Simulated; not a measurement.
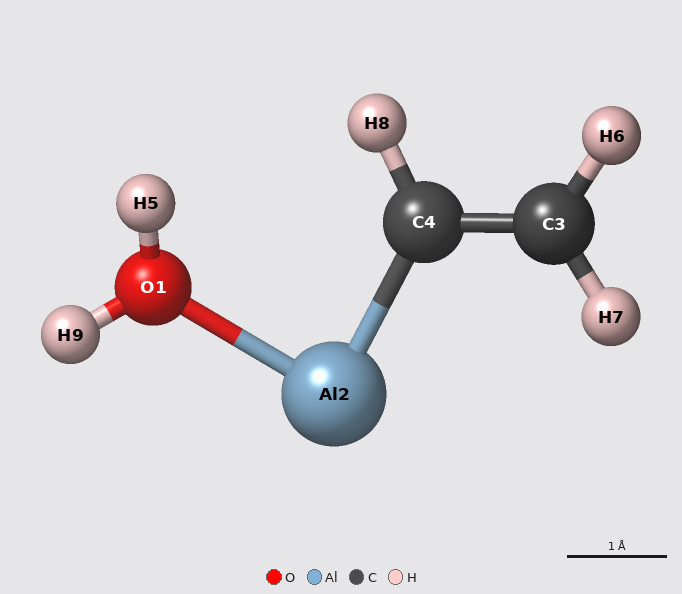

Numbered structure. The computed structure is the end point of a PBE-D4/def2-SVP optimisation. No frequency run is at hand to confirm it as a minimum.

> How are the neighbours of atom 3 arranged?

C3 has 3 neighbours (C4 at 1.35, H6 at 1.11, H7 at 1.11 Å); the arrangement is trigonal planar.

> Describe the coordination of atom 2.

Al2 has 2 neighbours (O1 at 2.14, C4 at 2.03 Å); the arrangement is bent.

> Describe the coordination of atom 4.

C4 has 3 neighbours (Al2 at 2.03, C3 at 1.35, H8 at 1.12 Å); the arrangement is trigonal planar.

> What is the dihedral angle O1–Al2–C4–C3?

170° in size, that is anti.

The calculation behind this (9 atoms in its input) needed 50 s (wall time) on 2 threads of Arm Neoverse V1. The host was shared, and the program was a development build.
